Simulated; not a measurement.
# Geometry relaxation of MgO$_{2}$ (part 1 of 2)

The run: geometry relaxation of MgO$_{2}$ (6 atoms in the cell). Method and program: DFT, PBE, plane waves, PAW, no spin polarisation.

The structure was built on a prototype by a generator; it need not be a known phase.

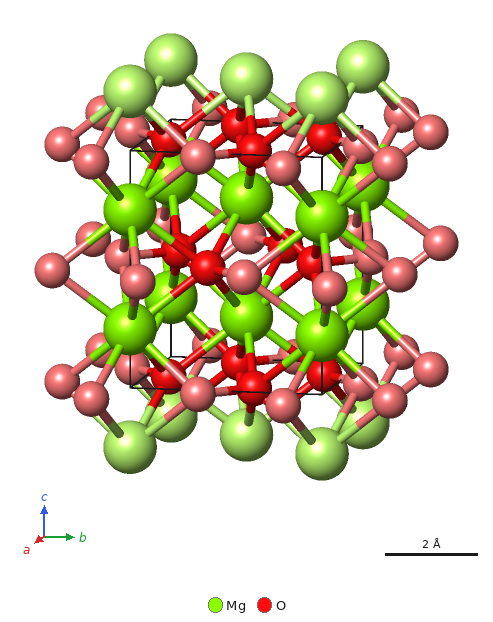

The structure as given in the input (ball-and-stick view of the cell 2 times as large as that of the calculation, set on its symmetry axes, seen slightly off an axis; neighbours outside the cell are drawn fainter). Near neighbours in the crystal (not all of them lie inside the picture): Mg has 8 O at 2.16 Å; O has 4 Mg at 2.16 Å and 1 O at 1.47 Å.

Input file:
```yaml
crystal:
  lattice:
    - [-2.1513905623, 2.1513905623, 2.6359674839]
    - [2.1513905623, -2.1513905623, 2.6359674839]
    - [2.1513905623, 2.1513905623, -2.6359674839]
  atoms:
    - { symbol: Mg, position: [0.25, 0.25, 0.0] }
    - { symbol: Mg, position: [0.75, 0.75, 0.0] }
    - { symbol: O, position: [0.1207356832, 0.6207356832, 0.7414713665] }
    - { symbol: O, position: [0.6207356832, 0.8792643168, 0.5] }
    - { symbol: O, position: [0.8792643168, 0.3792643168, 0.2585286335] }
    - { symbol: O, position: [0.3792643168, 0.1207356832, 0.5] }
basis:
  ecutwfc: 420
kpoints:
  mp_grid: { grid: [4, 4, 4] }
hamiltonian:
  xc: pbe
scf:
  occupations: { method: fixed }
output:
  forces: true
  stress: true
  eigenvalues: true
  write_density: true
  write_potential: true
  elf: true
  volumetric_format: npy
relax:
  adjacent_minimum: "off"
  f_tol: 0.01
  max_steps: 30
  cell: { stress_tol: 0.1, fix: [volume] }
```

Run as:
```bash
dft run input.yaml --threads 1 --pin off --max-ram 2560MiB --backend cpu --events-out ev --progress --plain --runs-dir out
```

What the program printed:
```
Engine: dft, x86_64-unknown-linux-gnu
Pseudopotentials: kind: paw
Pseudopotential: Mg, paw, valence charge 10, recommended cutoff 420 eV (normal), Mg.paw
Pseudopotential: O, paw, valence charge 6, recommended cutoff 420 eV (normal), O.paw
Functional definition: PBE
  parameter kappa = 0.804
  parameter beta = 0.06672455060314922
  exchange = pbe_x(kappa = kappa, mu = beta*pi^2/3)
  correlation = pbe_c(beta = beta)
Crystal: 6 atoms, lattice volume = 48.802 Å³
Basis set: ecut = 420 eV, 953 PW (Γ), exchange–correlation on 54×54×54 points (8 copies of the dense FFT grid, shifted against one another)
Bands: 28, of which v1, the nominal top of the filled ones, is band 22 counted from 1 (21 counted from 0)
Symmetry: 16 space group operations
Space group: I4/mcm (ITA 140), of the structure as read, at distance tolerance 3.7e-5 Å
k-points: 13 of 64
Non-local potential: Mg, projectors of the file, l = 0: 3, l = 1: 2, l = 2: 1
Non-local potential: O, projectors of the file, l = 0: 2, l = 1: 2, l = 2: 1
PAW form: soft (Blöchl's): semilocal exchange-correlation on the pseudo side does not see the compensation charge
PAW one-centre angular grid: Mg, 110 points (default); XC on 64 Gauss nodes
PAW one-centre angular grid: O, 110 points (default); XC on 64 Gauss nodes
Initial density: superposition of atomic densities (neutral atoms: chi_scale 0, normalization atom), corrected by the library's trained network
Initial wavefunctions: pseudopotential atomic-orbital guess
Functional: x = pbe(κ = 0.804, μ = 0.2195149727645171), c = pbe(β = 0.06672455060314922)
SCF iter   1: F=—  HF=-6115.973089 eV  |F-HF|=—  |Δ(HF+E_count)|=         —  Δρ=7.14e-3  dr2=1.69e-2  ethr=1.77e-3  ⟨swp⟩=4.7  Hψ=1379  notcnv=0  defer=52
preconditioner: auto → none  [insulator: Δε(μ)=3.058 eV  Ē_g=16.409 eV  n_scr=14 (ndim 8)  ℏωp=28.1 eV  f_vac=0.000  ε∞_Penn≈3.9]
SCF iter   2: F=—  HF=-6115.970899 eV  |F-HF|=—  |Δ(HF+E_count)|=   2.19e-3  Δρ=3.27e-3  dr2=1.56e-3  ethr=3.83e-5  ⟨swp⟩=2.6  Hψ=719  notcnv=0  defer=52
SCF iter   3: F=—  HF=-6115.971231 eV  |F-HF|=—  |Δ(HF+E_count)|=   3.32e-4  Δρ=1.50e-3  dr2=2.91e-4  ethr=3.54e-6  ⟨swp⟩=2.2  Hψ=522  notcnv=0  defer=52
SCF iter   4: F=—  HF=-6115.971539 eV  |F-HF|=—  |Δ(HF+E_count)|=   3.08e-4  Δρ=3.64e-4  dr2=1.68e-5  ethr=6.62e-7  ⟨swp⟩=2.2  Hψ=492  notcnv=0  defer=52
SCF iter   5: F=—  HF=-6115.971577 eV  |F-HF|=—  |Δ(HF+E_count)|=   3.88e-5  Δρ=5.03e-5  dr2=3.05e-7  ethr=3.83e-8  ⟨swp⟩=2.2  Hψ=520  notcnv=0  defer=26
SCF iter   6: F=-6115.971578 eV  HF=-6115.971578 eV  |F-HF|=1.24e-9  |Δ(HF+E_count)|=   7.17e-7  Δρ=4.13e-6  dr2=3.75e-9  ethr=2.27e-10  ⟨swp⟩=12.9  Hψ=2734  notcnv=0
SCF 1 converged in 6 iterations: F = -6115.971578 eV  dr2 = 3.75e-9
  greatest PAW one-centre occupation: 1.000 electrons in one spin orbital (limit 2), on the Mg atom at site 1 (counted from 0), in its partial waves of l = 0
relax step   1: F+E_penalty+E_count = -6115.97157803 eV  Δ(F+E_penalty+E_count) = +0.000e0 eV  max|allowed force component| = 1.253e-1 eV/Å  Δτ_max = 0.0000 Å  P = +16.378 GPa  Ω = 48.802 Å³  fix = [volume]  reactions: volume +16.378 GPa  (6 SCF iters, dr2 threshold 1.00e-7 eV, accepted)
Initial density: handed on by an earlier stage of this run
Initial wavefunctions: those handed on with the density
iter 1 solved again at ethr=4.43e-7 eV; its pass at ethr=3.10e-3 eV (dr2=1.95e-4 eV) is discarded
SCF iter   1: F=—  HF=-6115.973124 eV  |F-HF|=—  |Δ(HF+E_count)|=         —  Δρ=9.58e-4  dr2=1.96e-4  ethr=4.43e-7  ⟨swp⟩=2.0  Hψ=1552  notcnv=0  defer=52
preconditioner: auto → none  [insulator: Δε(μ)=3.031 eV  Ē_g=16.424 eV  n_scr=14 (ndim 8)  ℏωp=28.1 eV  f_vac=0.000  ε∞_Penn≈3.9]
SCF iter   2: F=—  HF=-6115.973094 eV  |F-HF|=—  |Δ(HF+E_count)|=   2.94e-5  Δρ=3.43e-4  dr2=1.77e-5  ethr=4.43e-7  ⟨swp⟩=2.0  Hψ=545  notcnv=0  defer=52
SCF iter   3: F=—  HF=-6115.973096 eV  |F-HF|=—  |Δ(HF+E_count)|=   1.94e-6  Δρ=1.65e-4  dr2=2.74e-6  ethr=4.02e-8  ⟨swp⟩=2.0  Hψ=470  notcnv=0  defer=52
SCF iter   4: F=-6115.973098 eV  HF=-6115.973098 eV  |F-HF|=1.03e-7  |Δ(HF+E_count)|=   1.76e-6  Δρ=2.96e-5  dr2=7.89e-8  ethr=1.36e-9  ⟨swp⟩=13.2  Hψ=2788  notcnv=0
SCF 2 converged in 4 iterations: F = -6115.973098 eV  dr2 = 7.89e-8
relax step   2: F+E_penalty+E_count = -6115.97309789 eV  Δ(F+E_penalty+E_count) = -1.520e-3 eV  max|allowed force component| = 7.321e-2 eV/Å  Δτ_max = 0.0004 Å  P = +16.082 GPa  Ω = 48.802 Å³  energy of the carried Pulay correction = +1.970e-16 eV  fix = [volume]  reactions: volume +16.082 GPa  (4 SCF iters, dr2 threshold 6.00e-7 eV, accepted)
iter 1 solved again at ethr=1.95e-7 eV; its pass at ethr=3.10e-3 eV (dr2=8.57e-5 eV) is discarded
SCF iter   1: F=—  HF=-6115.973586 eV  |F-HF|=—  |Δ(HF+E_count)|=         —  Δρ=1.01e-3  dr2=8.70e-5  ethr=1.95e-7  ⟨swp⟩=2.1  Hψ=1501  notcnv=0  defer=22
preconditioner: auto → none  [insulator: Δε(μ)=3.004 eV  Ē_g=16.411 eV  n_scr=14 (ndim 8)  ℏωp=28.1 eV  f_vac=0.000  ε∞_Penn≈3.9]
SCF iter   2: F=—  HF=-6115.973597 eV  |F-HF|=—  |Δ(HF+E_count)|=   1.14e-5  Δρ=4.36e-4  dr2=1.44e-5  ethr=1.95e-7  ⟨swp⟩=2.0  Hψ=475  notcnv=0  defer=29
SCF iter   3: F=—  HF=-6115.973600 eV  |F-HF|=—  |Δ(HF+E_count)|=   2.93e-6  Δρ=1.83e-4  dr2=2.32e-6  ethr=3.28e-8  ⟨swp⟩=2.0  Hψ=471  notcnv=0  defer=25
SCF iter   4: F=-6115.973601 eV  HF=-6115.973601 eV  |F-HF|=8.00e-9  |Δ(HF+E_count)|=   8.12e-7  Δρ=1.19e-5  dr2=1.17e-8  ethr=7.61e-10  ⟨swp⟩=10.1  Hψ=2660  notcnv=0
SCF 3 converged in 4 iterations: F = -6115.973601 eV  dr2 = 1.17e-8
relax step   3: F+E_penalty+E_count = -6115.97360064 eV  Δ(F+E_penalty+E_count) = -5.027e-4 eV  max|allowed force component| = 2.698e-2 eV/Å  Δτ_max = 0.0016 Å  P = +16.019 GPa  Ω = 48.802 Å³  energy of the carried Pulay correction = -4.924e-17 eV  fix = [volume]  reactions: volume +16.019 GPa  (4 SCF iters, dr2 threshold 3.35e-7 eV, accepted)
iter 1 solved again at ethr=6.44e-8 eV; its pass at ethr=3.10e-3 eV (dr2=2.83e-5 eV) is discarded
SCF iter   1: F=—  HF=-6115.973660 eV  |F-HF|=—  |Δ(HF+E_count)|=         —  Δρ=5.67e-4  dr2=2.85e-5  ethr=6.44e-8  ⟨swp⟩=2.4  Hψ=1525  notcnv=0  defer=20
preconditioner: auto → none  [insulator: Δε(μ)=2.988 eV  Ē_g=16.403 eV  n_scr=14 (ndim 8)  ℏωp=28.1 eV  f_vac=0.000  ε∞_Penn≈3.9]
SCF iter   2: F=—  HF=-6115.973673 eV  |F-HF|=—  |Δ(HF+E_count)|=   1.26e-5  Δρ=2.43e-4  dr2=4.57e-6  ethr=6.44e-8  ⟨swp⟩=2.0  Hψ=483  notcnv=0  defer=20
SCF iter   3: F=—  HF=-6115.973674 eV  |F-HF|=—  |Δ(HF+E_count)|=   9.10e-7  Δρ=1.10e-4  dr2=7.74e-7  ethr=1.04e-8  ⟨swp⟩=2.1  Hψ=473  notcnv=0  defer=20
SCF iter   4: F=-6115.973674 eV  HF=-6115.973674 eV  |F-HF|=1.91e-9  |Δ(HF+E_count)|=   3.43e-7  Δρ=6.23e-6  dr2=3.38e-9  ethr=1.03e-10  ⟨swp⟩=9.5  Hψ=2613  notcnv=0
SCF 4 converged in 4 iterations: F = -6115.973674 eV  dr2 = 3.38e-9
relax step   4: F+E_penalty+E_count = -6115.97367397 eV  Δ(F+E_penalty+E_count) = -7.333e-5 eV  max|allowed force component| = 4.647e-4 eV/Å  Δτ_max = 0.0009 Å  P = +15.976 GPa  Ω = 48.802 Å³  energy of the carried Pulay correction = -4.924e-17 eV  fix = [volume]  reactions: volume +15.976 GPa  (4 SCF iters, dr2 threshold 4.55e-8 eV, accepted)
Initial wavefunctions: pseudopotential atomic-orbital guess (no wavefunctions were taken with the density)
iter 1 solved again at ethr=3.28e-8 eV; its pass at ethr=3.10e-3 eV (dr2=1.44e-5 eV) is discarded
SCF iter   1: F=—  HF=-6115.973115 eV  |F-HF|=—  |Δ(HF+E_count)|=         —  Δρ=3.33e-5  dr2=6.76e-8  ethr=3.28e-8  ⟨swp⟩=3.0  Hψ=2409  notcnv=0  defer=52
preconditioner: auto → none  [insulator: Δε(μ)=2.989 eV  Ē_g=16.405 eV  n_scr=14 (ndim 8)  ℏωp=28.1 eV  f_vac=0.000  ε∞_Penn≈3.9]
SCF iter   2: F=—  HF=-6115.973126 eV  |F-HF|=—  |Δ(HF+E_count)|=   1.07e-5  Δρ=1.63e-5  dr2=1.61e-8  ethr=1.54e-10  ⟨swp⟩=2.0  Hψ=583  notcnv=0  defer=50
SCF iter   3: F=—  HF=-6115.973126 eV  |F-HF|=—  |Δ(HF+E_count)|=   6.94e-8  Δρ=3.64e-6  dr2=3.43e-9  ethr=3.67e-11  ⟨swp⟩=2.0  Hψ=521  notcnv=0  defer=50
SCF iter   4: F=-6115.973126 eV  HF=-6115.973126 eV  |F-HF|=7.91e-11  |Δ(HF+E_count)|=  3.40e-10  Δρ=4.46e-7  dr2=1.96e-11  ethr=1.00e-12  ⟨swp⟩=10.2  Hψ=2409  notcnv=0
SCF 5 converged in 4 iterations: F = -6115.973126 eV  dr2 = 1.96e-11
relax step   5: F+E_penalty+E_count = -6115.97312621 eV  Δ(F+E_penalty+E_count) = +5.478e-4 eV  max|allowed force component| = 5.432e-4 eV/Å  Δτ_max = 0.0000 Å  P = +15.972 GPa  Ω = 48.802 Å³  fix = [volume]  reactions: volume +15.972 GPa  stress off target by 1.24e-1 GPa on what of the cell is left free  SCF on the basis re-selected at this cell (its energy is not comparable with the rows above)  (4 SCF iters)
basis re-selected at this cell: Δ(F+E_penalty+E_count) = +5.478e-4 eV, ΔP = -0.004 GPa vs the last step (what re-selecting the basis moved, of the pressure what is left beyond the Pulay correction that the steps carried, after the strain that the cell walked since its last selection, with what the two solves' SCF thresholds leave and, on support functions, any second-order correction that the steps lacked; it is no measure of the basis error at this ecutwfc). This SCF's stress stands 1.24e-1 GPa from its target on what of the cell is left free (relax.cell.stress_tol is 1.00e-1 GPa) and its largest allowed force component is 5.43e-4 eV/Å (relax.f_tol is 1.00e-2 eV/Å): not within both, so this SCF does not close the relaxation
iter 1 solved again at ethr=1.21e-9 eV; its pass at ethr=3.10e-3 eV (dr2=5.33e-7 eV) is discarded
SCF iter   1: F=—  HF=-6115.973101 eV  |F-HF|=—  |Δ(HF+E_count)|=         —  Δρ=7.98e-5  dr2=6.40e-7  ethr=1.21e-9  ⟨swp⟩=3.1  Hψ=1665  notcnv=0  defer=19
preconditioner: auto → none  [insulator: Δε(μ)=2.988 eV  Ē_g=16.404 eV  n_scr=14 (ndim 8)  ℏωp=28.1 eV  f_vac=0.000  ε∞_Penn≈3.9]
SCF iter   2: F=—  HF=-6115.973115 eV  |F-HF|=—  |Δ(HF+E_count)|=   1.34e-5  Δρ=3.54e-5  dr2=9.69e-8  ethr=1.21e-9  ⟨swp⟩=2.0  Hψ=433  notcnv=0  defer=19
SCF iter   3: F=-6115.973115 eV  HF=-6115.973115 eV  |F-HF|=1.01e-10  |Δ(HF+E_count)|=   4.73e-8  Δρ=6.78e-6  dr2=6.37e-9  ethr=8.79e-11  ⟨swp⟩=9.5  Hψ=2291  notcnv=0
SCF 6 converged in 3 iterations: F = -6115.973115 eV  dr2 = 6.37e-9
relax step   6: F+E_penalty+E_count = -6115.97311473 eV  Δ(F+E_penalty+E_count) = +1.148e-5 eV  max|allowed force component| = 8.585e-5 eV/Å  Δτ_max = 0.0001 Å  P = +15.984 GPa  Ω = 48.802 Å³  energy of the carried Pulay correction = -1.936e-5 eV  fix = [volume]  reactions: volume +15.984 GPa  (3 SCF iters, dr2 threshold 3.87e-8 eV, accepted)
iter 1 solved again at ethr=3.36e-8 eV; its pass at ethr=3.10e-3 eV (dr2=1.48e-5 eV) is discarded
SCF iter   1: F=—  HF=-6115.973107 eV  |F-HF|=—  |Δ(HF+E_count)|=         —  Δρ=6.79e-6  dr2=6.72e-9  ethr=3.36e-8  ⟨swp⟩=3.0  Hψ=2409  notcnv=0  defer=52
preconditioner: auto → none  [insulator: Δε(μ)=2.988 eV  Ē_g=16.405 eV  n_scr=14 (ndim 8)  ℏωp=28.1 eV  f_vac=0.000  ε∞_Penn≈3.9]
SCF iter   2: F=—  HF=-6115.973115 eV  |F-HF|=—  |Δ(HF+E_count)|=   7.76e-6  Δρ=3.32e-6  dr2=1.01e-9  ethr=1.53e-11  ⟨swp⟩=2.4  Hψ=647  notcnv=0  defer=50
SCF iter   3: F=-6115.973115 eV  HF=-6115.973115 eV  |F-HF|=2.33e-10  |Δ(HF+E_count)|=  5.77e-10  Δρ=1.58e-6  dr2=2.08e-10  ethr=1.00e-12  ⟨swp⟩=11.3  Hψ=2196  notcnv=0
SCF 7 converged in 3 iterations: F = -6115.973115 eV  dr2 = 2.08e-10
relax step   7: F+E_penalty+E_count = -6115.97311473 eV  Δ(F+E_penalty+E_count) = -1.950e-9 eV  max|allowed force component| = 3.692e-5 eV/Å  Δτ_max = 0.0000 Å  P = +15.984 GPa  Ω = 48.802 Å³  fix = [volume]  reactions: volume +15.984 GPa  stress off target by 4.03e-3 GPa on what of the cell is left free  SCF on the basis re-selected at this cell (its energy is not comparable with the rows above)  (3 SCF iters)
```

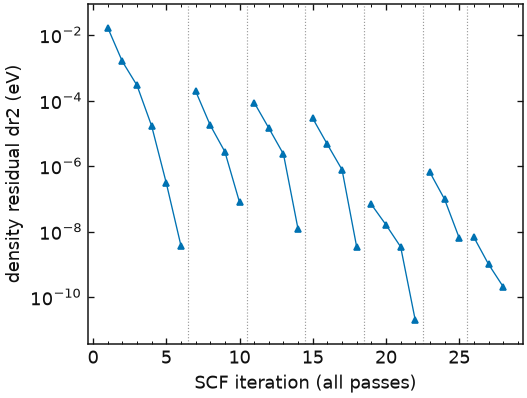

Convergence of the self-consistent field: density residual dr2 against the SCF iteration. The dotted lines part the SCF passes of the relaxation: geometry steps, rejected trials and re-solves on a re-selected basis. The 7 passes take 3 to 6 iterations each, 28 in all.

Timing: the PBE fixed-volume relaxation behind this (6 atoms in its input) needed 13 s on one thread of AMD EPYC 7R43 (Zen 3), with a peak memory of 0.35 GiB. The host was shared, and the program was a development build.
